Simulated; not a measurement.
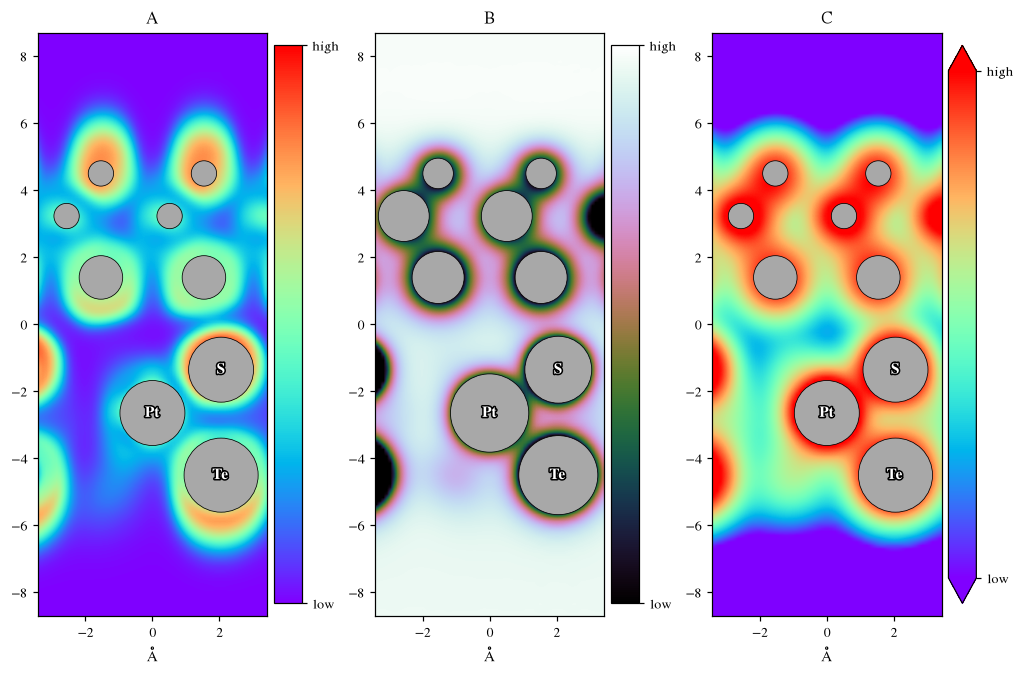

TePtS (slab): 3 fields on the (110) plane of the calculation cell, a cut from vacuum to vacuum, with unlabelled colour scales. Grey discs cover the atomic cores.

The calculation used DFT PBE+D3(BJ), scalar-relativistic, plane waves, PAW.

```yaml
crystal:
  lattice:
    - [3.54986, 0.00000, 0.00000]
    - [-1.77493, 3.07427, 0.00000]
    - [0.00000, 0.00000, 23.75594]
  atoms:
    - { symbol: Pt, position: [0.00000, 0.00000, 0.26747] }
    - { symbol: S, position: [0.33333, 0.66667, 0.32192] }
    - { symbol: Te, position: [0.33333, 0.66667, 0.18943] }
    - { symbol: Pt, position: [0.83333, 0.66667, 0.51495] }
    - { symbol: S, position: [0.50000, 0.00000, 0.56845] }
    - { symbol: Te, position: [0.50000, 0.00000, 0.43780] }
```

Question: Which field does each panel show? The fields are: electron localisation function, electrostatic potential energy of an electron and valence pseudo-density.

Answer: Panel A: electron localisation function. Panel B: electrostatic potential energy of an electron (low next to the atoms, rising into the space between them). Panel C: valence pseudo-density. From the grid: Pt–S (2.42 Å): ρ is about 0.61 e/Å³ halfway; the ELF peaks at about 0.85 in the valence shell of S, 0.8 Å from its nucleus, and is about 0.40 at the midpoint. Te–Pt (2.76 Å): the density is about 0.42 e/Å³ at the midpoint; the ELF is about 0.45 at the midpoint and 0.30 at its lowest between the atoms.

Timing: the PBE+D3(BJ) relaxation behind this (6 atoms in its input) took 75 s on one thread of Intel Xeon Platinum 8559C (Emerald Rapids), with a peak memory of 0.62 GiB. Command: `dft run input.yaml --threads 1 --pin off --max-ram 3072MiB --backend cpu --events-out ev --progress --plain --runs-dir out`. The host was shared, so the time is rough. The program was a development build.
